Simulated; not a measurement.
# PdAuC4N4: a trial structure relaxed

The task: take a trial cell of PdAuC4N4 to zero force and stress.

Computed with an electronic-structure code (DFT PBE, scalar-relativistic, plane waves, PAW, unless a step's input says otherwise).

**1. The starting structure**

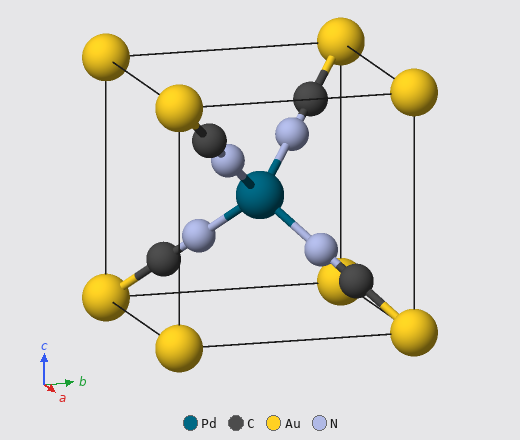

The starting structure, seen slightly off an axis (palladium blue, carbon dark grey, gold amber, nitrogen light blue). Atoms on the faces are drawn again on the opposite ones.

Coordinates:

```
Pd C Au N
1.0
     5.90860    0.00000    0.00000
     0.00000    5.90860    0.00000
     0.00000    0.00000    5.90860
Pd C Au N
1 4 1 4
Direct
  0.50000 0.50000 0.50000
  0.18732 0.18732 0.18732
  0.18732 0.81268 0.81268
  0.81268 0.18732 0.81268
  0.81268 0.81268 0.18732
  0.00000 0.00000 0.00000
  0.30164 0.30164 0.30164
  0.30164 0.69836 0.69836
  0.69836 0.30164 0.69836
  0.69836 0.69836 0.30164
```

Recipe of the guess: two interpenetrating cyanide-bridged diamond nets (P-43m, No. 215). Its size is a rough estimate.

**2. The guess as it stands, on a coarse mesh**

input.yaml reads:

```yaml
crystal:
  lattice:
    - [5.90860265, 0.0, 0.0]
    - [0.0, 5.90860265, 0.0]
    - [0.0, 0.0, 5.90860265]
  atoms:
    - { symbol: Pd, position: [0.5, 0.5, 0.5] }
    - { symbol: C, position: [0.18731679, 0.18731679, 0.18731679] }
    - { symbol: C, position: [0.18731679, 0.81268321, 0.81268321] }
    - { symbol: C, position: [0.81268321, 0.18731679, 0.81268321] }
    - { symbol: C, position: [0.81268321, 0.81268321, 0.18731679] }
    - { symbol: Au, position: [0.0, 0.0, 0.0] }
    - { symbol: "N", position: [0.30164159, 0.30164159, 0.30164159] }
    - { symbol: "N", position: [0.30164159, 0.69835841, 0.69835841] }
    - { symbol: "N", position: [0.69835841, 0.30164159, 0.69835841] }
    - { symbol: "N", position: [0.69835841, 0.69835841, 0.30164159] }
basis:
  ecutwfc: 420
kpoints:
  mp_grid: { grid: [4, 4, 4] }
hamiltonian:
  xc: pbe
scf:
  occupations: { method: gaussian, width: 0.1 }
  lower_state_search: "off"
output:
  forces: true
  stress: true
  eigenvalues: true
```

Command:

```sh
dft run input.yaml --threads 1 --pin off --max-ram 2560MiB --backend cpu --events-out ev --progress --plain --runs-dir out
```

Standard output:

```text
Warning: RAYON_NUM_THREADS=1 ignored (pool sized by the plan → 1); use --threads N
Engine: dft, x86_64-unknown-linux-gnu
Pseudopotentials: kind: paw
Pseudopotential: Pd, paw, valence charge 18, recommended cutoff 420 eV (normal), Pd.paw
Pseudopotential: C, paw, valence charge 4, recommended cutoff 420 eV (normal), C.paw
Pseudopotential: Au, paw, valence charge 19, recommended cutoff 420 eV (normal), Au.paw
Pseudopotential: N, paw, valence charge 5, recommended cutoff 420 eV (normal), N.paw
Functional definition: PBE
  parameter kappa = 0.804
  parameter beta = 0.06672455060314922
  exchange = pbe_x(kappa = kappa, mu = beta*pi^2/3)
  correlation = pbe_c(beta = beta)
Crystal: 10 atoms, lattice volume = 206.279 Å³
Basis set: ecut = 420 eV, 3959 PW (Γ), exchange–correlation on 80×80×80 points (8 copies of the dense FFT grid, shifted against one another)
Bands: 47, of which v1, the nominal top of the filled ones, is band 37 counted from 1 (36 counted from 0)
Symmetry: 24 space group operations
Space group: P-43m (ITA 215), of the structure as read, at distance tolerance 5.9e-5 Å
k-points: 10 of 64 (time reversal used)
Non-local potential: Pd, projectors of the file, l = 0: 2, l = 1: 2, l = 2: 2, l = 3: 1
Non-local potential: C, projectors of the file, l = 0: 2, l = 1: 2, l = 2: 1
Non-local potential: Au, projectors of the file, l = 0: 3, l = 1: 2, l = 2: 2, l = 3: 1
Non-local potential: N, projectors of the file, l = 0: 2, l = 1: 2, l = 2: 1
PAW form: soft (Blöchl's): semilocal exchange-correlation on the pseudo side does not see the compensation charge
PAW one-centre angular grid: Pd, 590 points (default); XC on 64 Gauss nodes
PAW one-centre angular grid: C, 110 points (default); XC on 64 Gauss nodes
PAW one-centre angular grid: Au, 590 points (default); XC on 64 Gauss nodes
PAW one-centre angular grid: N, 110 points (default); XC on 64 Gauss nodes
Initial density: superposition of atomic densities (neutral atoms: chi_scale 0, normalization atom), corrected by the library's trained network
Initial wavefunctions: pseudopotential atomic-orbital guess
Functional: x = pbe(κ = 0.804, μ = 0.2195149727645171), c = pbe(β = 0.06672455060314922)
SCF iter   1: F=—  HF=-22652.144890 eV  |F-HF|=—  |Δ(HF+E_count)|=         —  Δρ=8.70e-3  dr2=1.62e-1  ethr=1.77e-3  ⟨swp⟩=6.0  Hψ=1858  notcnv=0  defer=9
preconditioner: auto → LDOS  [metal: Δε(μ)=0.053 eV  Ē_g=10.840 eV  σ=0.100 eV  W_gap=0.29  n_scr=32 (ndim 8)  ℏωp=19.5 eV  f_vac=0.342  D(μ)=10.89/eV (n_scr^D=92)  β→1.0]
SCF iter   2: F=—  HF=-22652.131086 eV  |F-HF|=—  |Δ(HF+E_count)|=   1.38e-2  Δρ=4.70e-3  dr2=6.97e-2  ethr=2.22e-4  ⟨swp⟩=2.9  Hψ=917  notcnv=0  defer=11
SCF iter   3: F=—  HF=-22652.130128 eV  |F-HF|=—  |Δ(HF+E_count)|=   9.58e-4  Δρ=3.24e-3  dr2=3.70e-2  ethr=9.54e-5  ⟨swp⟩=1.0  Hψ=459  notcnv=0  defer=11
SCF iter   4: F=—  HF=-22652.130090 eV  |F-HF|=—  |Δ(HF+E_count)|=   3.83e-5  Δρ=1.80e-3  dr2=9.73e-3  ethr=5.07e-5  ⟨swp⟩=1.0  Hψ=459  notcnv=0  defer=11
SCF iter   5: F=—  HF=-22652.129814 eV  |F-HF|=—  |Δ(HF+E_count)|=   2.76e-4  Δρ=2.48e-4  dr2=1.81e-4  ethr=1.33e-5  ⟨swp⟩=2.1  Hψ=716  notcnv=0  defer=11
SCF iter   6: F=—  HF=-22652.129881 eV  |F-HF|=—  |Δ(HF+E_count)|=   6.74e-5  Δρ=9.70e-5  dr2=3.34e-5  ethr=2.48e-7  ⟨swp⟩=2.0  Hψ=736  notcnv=0  defer=11
SCF iter   7: F=—  HF=-22652.129663 eV  |F-HF|=—  |Δ(HF+E_count)|=   2.18e-4  Δρ=2.20e-5  dr2=2.44e-6  ethr=4.57e-8  ⟨swp⟩=1.2  Hψ=504  notcnv=0  defer=11
SCF iter   8: F=—  HF=-22652.129663 eV  |F-HF|=—  |Δ(HF+E_count)|=   4.53e-8  Δρ=1.08e-5  dr2=3.05e-7  ethr=3.35e-9  ⟨swp⟩=2.7  Hψ=685  notcnv=0  defer=11
SCF iter   9: F=-22652.129663 eV  HF=-22652.129663 eV  |F-HF|=2.45e-8  |Δ(HF+E_count)|=   3.77e-8  Δρ=2.98e-6  dr2=3.35e-8  ethr=1.37e-10  ⟨swp⟩=11.8  Hψ=1962  notcnv=0
SCF 1 converged in 9 iterations: F = -22652.129663 eV  dr2 = 3.35e-8
SCF converged after 9 iterations
Free energy (F): -22652.129663 eV
Harris-Foulkes:  -22652.129663 eV  (|F-HF|=2.45e-8)
Internal energy: -22652.075476 eV  (E = F + TS)
E sigma→0 (E₀):  -22652.102570 eV
Entropy (-TS):   -0.054187 eV (-5.419 meV/atom)
Fermi energy:    1.613429 eV
--- Per-component energies (eV) ---
  E_band       = -1260.601317
  E_kinetic    = 1967.594732
  E_local      = -10010.576108  (includes V_loc(G=0)·N_el)
  E_nonlocal   = 590.657067
  E_hartree    = 3993.509183
  E_xc         = -814.681251
  E_vxc        = -1009.927246  (∫ρ·V_xc dr)
  E_paw        = -14358.185155  (= ΣΔE_a)
  E_vpaw       = -785.368581  (= ΣTr[D̂ρ^β])
  E_aug_tail   = 0.002038  (compensation charges beyond the density's cutoff)
  E_ewald      = -4020.395983
  E_smearing   = -0.054187  (= −TS)
  E_closure    = 0.000000  (closes the sum)
  Σ components = -22652.129663   (vs F -22652.129663, Δ=0.00e0)
--- Forces (eV/Å), atoms counted from 1 ---
  atom   1  Pd     0.00000000     0.00000000    -0.00000000
  atom   2  C      1.01553616     1.01553616     1.01553616
  atom   3  C      1.01553616    -1.01553616    -1.01553616
  atom   4  C     -1.01553616     1.01553616    -1.01553616
  atom   5  C     -1.01553616    -1.01553616     1.01553616
  atom   6  Au    -0.00000000     0.00000000     0.00000000
  atom   7  N      0.43414054     0.43414054     0.43414054
  atom   8  N      0.43414054    -0.43414054    -0.43414054
  atom   9  N     -0.43414054     0.43414054    -0.43414054
  atom  10  N     -0.43414054    -0.43414054     0.43414054
  max |Σ_I F_I| component: 7.22e-16 eV/Å
--- Stress (GPa, compression-positive) ---
        7.249596      -0.000000       0.000000
       -0.000000       7.249596      -0.000000
        0.000000      -0.000000       7.249596
  P = ⅓ Tr σ = 7.2496 GPa (72.496 kbar)
--- Band table (eV; the first three rows and the last of 10) ---
  k-point 0: bands = ["-105.0838", "-82.8793", "-56.5008", "-56.5008", "-56.5008", "-48.5894", "-48.5894", "-48.5894", "-15.6953", "-15.5786", "-15.5786", "-15.5786", "-7.1953", "-6.6744", "-6.6744", "-6.6744", "-4.7066", "-4.7066", "-4.7066", "-4.6891", "-4.1340", "-4.1340", "-2.0911", "-2.0911", "-2.0911", "-2.0031", "-2.0031", "-1.5410", "-1.5410", "-1.5410", "0.3548", "0.3548", "0.7748", "0.7748", "0.7748", "1.3043", "1.3043", "1.3043", "6.8338", "6.8338", "6.8338", "7.0909", "7.1388", "7.1388", "7.1388", "7.3366", "7.3366"]
  k-point 1: bands = ["-105.0838", "-82.8793", "-56.5008", "-56.5008", "-56.5008", "-48.5894", "-48.5894", "-48.5894", "-15.6786", "-15.5953", "-15.5785", "-15.5785", "-7.1639", "-6.7115", "-6.6730", "-6.6730", "-4.8181", "-4.7177", "-4.7177", "-4.5667", "-4.1025", "-4.0891", "-2.4342", "-2.2778", "-2.0094", "-2.0094", "-1.6273", "-1.6162", "-1.6162", "-1.2072", "-0.1286", "0.2569", "0.5229", "0.5229", "1.1409", "1.3633", "1.6533", "1.6533", "6.6975", "6.6975", "6.8660", "7.1005", "7.1005", "7.1626", "7.2590", "7.3076", "7.4846"]
  k-point 2: bands = ["-105.0838", "-82.8793", "-56.5008", "-56.5008", "-56.5008", "-48.5894", "-48.5894", "-48.5894", "-15.6449", "-15.6292", "-15.5785", "-15.5785", "-7.1266", "-6.7545", "-6.6716", "-6.6716", "-4.8644", "-4.7284", "-4.7284", "-4.5088", "-4.0683", "-4.0397", "-2.6104", "-2.4504", "-1.8613", "-1.8613", "-1.7574", "-1.7574", "-1.3648", "-0.9530", "-0.4955", "0.1339", "0.3731", "0.3731", "1.3243", "1.4290", "1.9078", "1.9078", "6.5313", "6.5313", "7.0050", "7.0877", "7.0877", "7.0948", "7.2056", "7.2590", "8.4699"]
  k-point 9: bands = ["-105.0838", "-82.8793", "-56.5008", "-56.5008", "-56.5008", "-48.5894", "-48.5894", "-48.5894", "-15.6449", "-15.5941", "-15.5941", "-15.5941", "-7.2274", "-6.6693", "-6.6693", "-6.6693", "-4.7173", "-4.7173", "-4.7173", "-4.5973", "-4.0029", "-4.0029", "-2.5694", "-2.5694", "-2.5694", "-1.8391", "-1.8391", "-1.4170", "-1.4170", "-1.4170", "0.4988", "0.4988", "0.8938", "0.8938", "0.8938", "1.3072", "1.3072", "1.3072", "7.0346", "7.0346", "7.0346", "7.0418", "7.0418", "7.0418", "7.4329", "7.4329", "9.1771"]
```

It took 5.2 s on 1 thread of Intel Xeon Platinum 8488C (Sapphire Rapids), shared host; peak memory 0.47 GiB.

The probe gives pressure 7.2 GPa, largest force 1.76 eV/Å, gap on this mesh none (metal). A cheap, loose relaxation comes first.

**3. Spin check on a coarse mesh**

Edit input.yaml of step 2 so:

```diff
@@ -6,3 +6,3 @@
   atoms:
-    - { symbol: Pd, position: [0.5, 0.5, 0.5] }
+    - { symbol: Pd, position: [0.5, 0.5, 0.5], spin: 1.0 }
     - { symbol: C, position: [0.18731679, 0.18731679, 0.18731679] }
@@ -11,3 +11,3 @@
     - { symbol: C, position: [0.81268321, 0.81268321, 0.18731679] }
-    - { symbol: Au, position: [0.0, 0.0, 0.0] }
+    - { symbol: Au, position: [0.0, 0.0, 0.0], spin: 1.0 }
     - { symbol: "N", position: [0.30164159, 0.30164159, 0.30164159] }
@@ -29 +29,4 @@
   eigenvalues: true
+  populations: true
+magnetization:
+  spin_polarized: true
```

Command:

```sh
dft run input.yaml --threads 1 --pin off --max-ram 2560MiB --backend cpu --events-out ev --progress --plain --runs-dir out
```

Standard output, shortened:

```text
[...]
SCF converged after 24 iterations
Magnetization: 2.0528 μB (37.5264 up, 35.4736 down)
Absolute magnetization: 2.0551 μB (∫|ρ↑−ρ↓|, with the PAW one-centre terms)
Spin contamination: 0.0264 ħ² per cell (⟨S²⟩ above its minimum at these occupations)
[...]
Free energy (F): -22652.158504 eV
[...]
E sigma→0 (E₀):  -22652.134797 eV
Entropy (-TS):   -0.047415 eV (-4.742 meV/atom)
Fermi energy:    1.644567 eV
[...]
--- Löwdin populations: 10 sites ---
  site symbol       q [e]    m [muB]
     0     Pd     16.4877     0.9911
     1      C      4.1707     0.0640
     2      C      4.1707     0.0640
     3      C      4.1707     0.0640
     4      C      4.1707     0.0640
     5     Au     17.6171     0.1227
     6      N      5.3412     0.1454
     7      N      5.3412     0.1454
     8      N      5.3412     0.1454
     9      N      5.3412     0.1454
  spilling = 0.011609 (of n_electrons = 73.000000)
```

Run time: 27 s. Hardware: 1 thread of Intel Xeon Platinum 8488C (Sapphire Rapids), shared host; peak memory 0.54 GiB.

Site by site:

```csv
atom,moment in the atom's sphere (μB),Löwdin electrons
Pd1,0.88,16.49
C2,0.02,4.17
C3,0.02,4.17
C4,0.02,4.17
C5,0.02,4.17
Au6,0.10,17.62
N7,0.05,5.34
N8,0.05,5.34
N9,0.05,5.34
N10,0.05,5.34
```

The Löwdin counts miss 0.85 of the 73 electrons, which the atomic orbitals do not span, so they are no charges.

The same cell is solved with trial moments on Au and Pd. The largest site moment that stays is 0.88 μB and the cell's total 2.05 μB. The workflow keeps spin only above 0.25 μB on a site, so spin is kept from here on.

[end of part 1 of 4]
